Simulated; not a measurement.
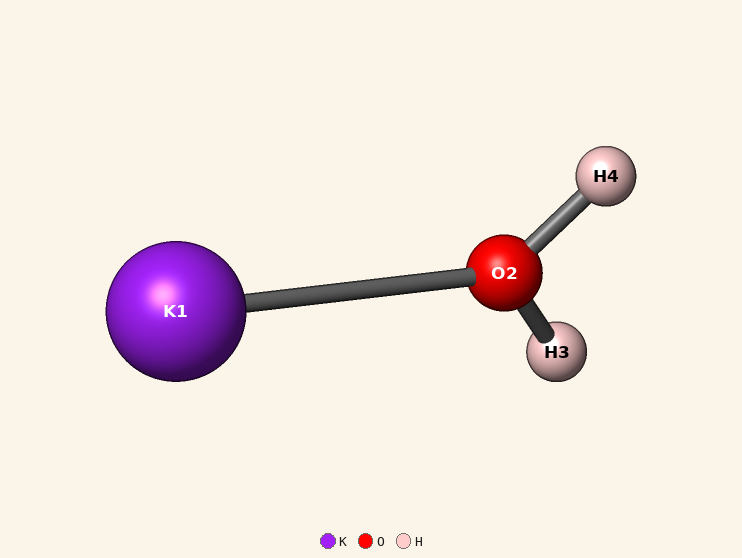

Charge +1, singlet. The geometry was computed by an optimisation with PBE-D4/def2-SVP. No frequency run is at hand to confirm it as a minimum.

Question: Describe the coordination of atom 2.

Answer: O2 has 3 neighbours (K1 at 2.59, H3 at 0.98, H4 at 0.98 Å); the arrangement is trigonal planar.

The calculation behind this (4 atoms in its input) needed 2.9 s of wall time on 2 threads of AMD EPYC 9R45. The host was shared, and the program was a development build.
